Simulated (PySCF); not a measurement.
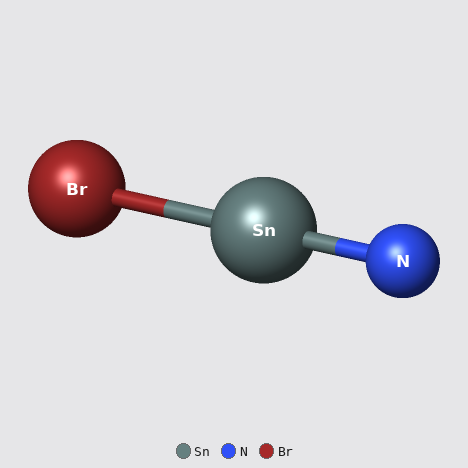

Ball-and-stick drawing of a structure. Every bond is drawn as one stick, whatever its order.

The computed structure is the end point of a PBE0/def2-TZVP with core potentials optimisation.

Describe the molecule.

Formula SnNBr. The point group is C∞v. All atoms lie on one line. Coordination: 1 Sn linear.

More results for the same structure follow; atom numbers are the same in all pictures, views and colours differ.

## Dipole moment

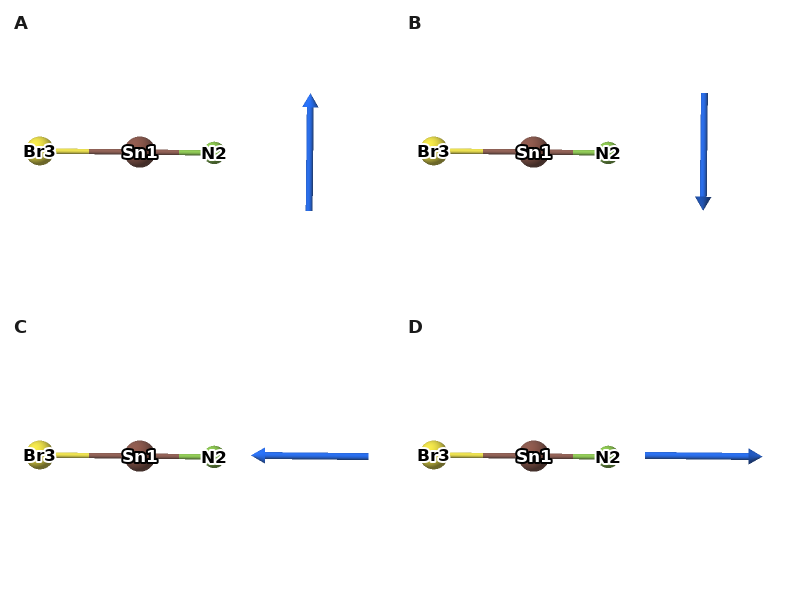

The same molecule four times, each with an arrow. Properties computed with RKS-based PBE0, Sn def2-TZVP with ECP28, N def2-TZVP, Br def2-TZVP; scalar-relativistic core potentials; density fitting (PySCF 2.14.0).

Question: Which arrow points along the dipole moment, from the negative to the positive end?

Answer: C. The dipole moment is 3.39 D; it points from the side of N2 to the side of Br3 (the outermost atoms at the two ends).

## Vibrations

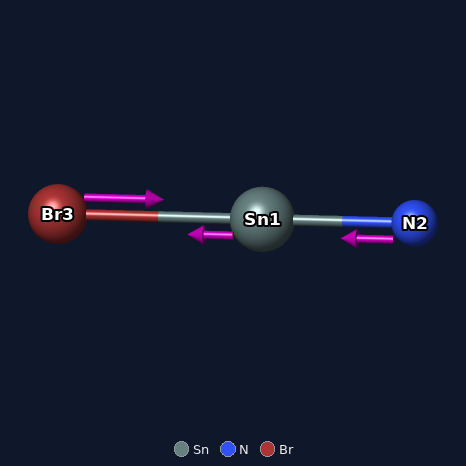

The arrows show one normal mode. Harmonic vibrations computed with RKS-based PBE0, Sn def2-TZVP with ECP28, N def2-TZVP, Br def2-TZVP; scalar-relativistic core potentials; density fitting (PySCF 2.14.0) at a stationary point of the same level.

Question: Describe the motion.

Answer: Mostly Sn–Br stretching.

Question: Estimate its harmonic wavenumber.

Answer: 256 cm⁻¹, symmetry σ+ in C∞v, infrared intensity 21 km/mol; it is mode 3 of 4 counted from the lowest.

## Bond orders

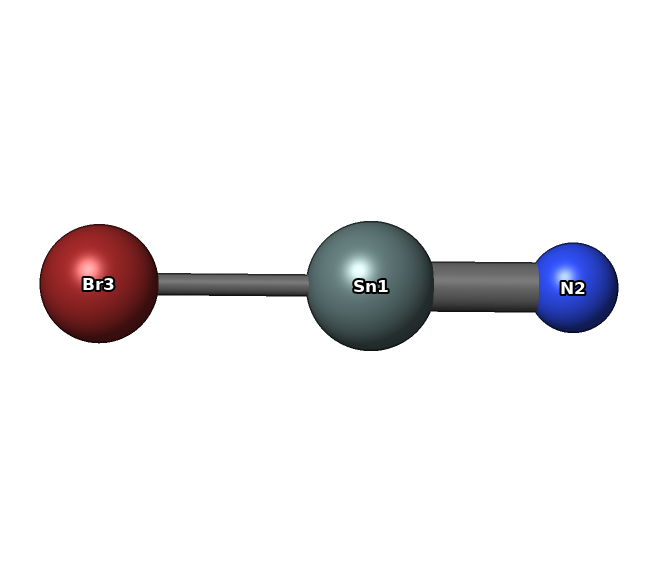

The thickness of each stick grows with its Mayer bond order. Level of theory: PBE0/def2-TZVP, core potentials on Sn (PySCF 2.14.0).

List the Mayer bond orders of Sn1–N2, Sn1–Br3.

```json
{"bond": "Sn1–N2", "Mayer order": "2.66", "length (Å)": "1.822"}
{"bond": "Sn1–Br3", "Mayer order": "1.00", "length (Å)": "2.447"}
```

Run time: the PySCF run behind this (3 atoms in its input) took 30 s of wall time on 4 threads of Arm Neoverse V1. The host was shared with other jobs.
